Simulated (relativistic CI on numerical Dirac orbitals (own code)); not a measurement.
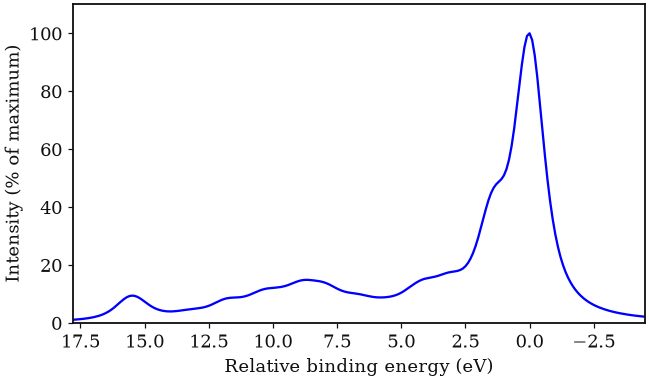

1s photoemission of nominal Mn⁵⁺ (d²) with U_dd = 6.8, U_pd = 7.8, 10Dq = 2.3 (ligand 1.1), V(eg) = 1.75, V(t2g) = −0.87 eV, final-state hopping scaled by 0.9. Charge-transfer multiplet model of a cubic metal–ligand cluster, up to 2 ligand holes (L), atomic integrals computed for Dirac–Coulomb–Breit ions and scaled by 0.8, 20 K, Voigt broadening (Lorentzian 1.1 eV, Gaussian 0.6 eV). Energies are counted from the highest peak in the lower part of the range.

### Estimate the charge-transfer energy Δ and the make-up of the ground state.

Δ = 0.6 eV, below U_dd, on the charge-transfer side of the Zaanen–Sawatzky–Allen scheme. The ground state is 34 % d², 57 % d³L and 9 % d⁴L², with 2.75 d electrons and S = 1.00. The main maxima lie at 0.0 eV (100), 8.7 eV (15) and 15.5 eV (9), heights in % of the largest.
